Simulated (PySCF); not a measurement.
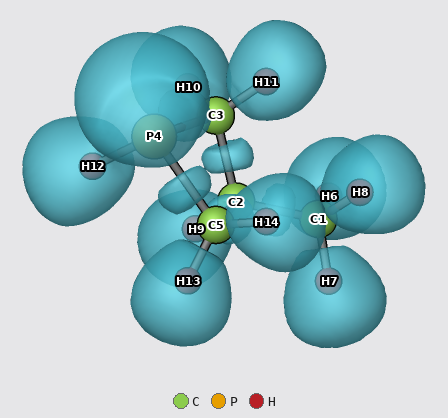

C$_{4}$H$_{9}$P (SMILES CC1CPC1). Isosurface of the ELF at 0.8 (cyan), seen at an oblique angle. Core shells and regions of very low density are left out.

Geometry: GFN2-xTB.

These are results of PBE0/pcSseg-1, SCF density, gas phase, non-relativistic (PySCF), not measurements.

```yaml
atoms:
  - { symbol: C, position_ang: [1.5746, 0.3329, 0.4166] }
  - { symbol: C, position_ang: [0.1449, 0.3870, -0.0926] }
  - { symbol: C, position_ang: [-0.9453, 0.0397, 0.9347] }
  - { symbol: P, position_ang: [-1.9640, -0.8512, -0.3649] }
  - { symbol: C, position_ang: [-0.2463, -0.7023, -1.1049] }
  - { symbol: H, position_ang: [1.7321, 1.0890, 1.1833] }
  - { symbol: H, position_ang: [2.2736, 0.5139, -0.3976] }
  - { symbol: H, position_ang: [1.7893, -0.6439, 0.8457] }
  - { symbol: H, position_ang: [-0.0502, 1.3758, -0.5188] }
  - { symbol: H, position_ang: [-1.4229, 0.8696, 1.4528] }
  - { symbol: H, position_ang: [-0.5852, -0.6779, 1.6746] }
  - { symbol: H, position_ang: [-2.4253, 0.3382, -0.9563] }
  - { symbol: H, position_ang: [-0.1848, -0.4446, -2.1609] }
  - { symbol: H, position_ang: [0.3089, -1.6266, -0.9339] }
```

**What do the ELF domains correspond to?**

At this value the surface marks out three regions between bonded C–C atoms (shared pairs), two regions between bonded C–P atoms (shared pairs), nine regions around hydrogen nuclei and one lobe on P, pointing away from the bonds (lone pairs). Along the contacts the grid gives the following. C–C (1.52 Å): the ELF peaks at about 0.95 between the atoms, as expected for localised, covalent bonding. C–P (1.88 Å): the ELF peaks at about 0.95 between the atoms; a shared electron pair.

Timing: the PBE0/pcSseg-1 NMR shielding run behind this (14 atoms in its input) needed 50 s of wall time on one thread (processor not recorded).
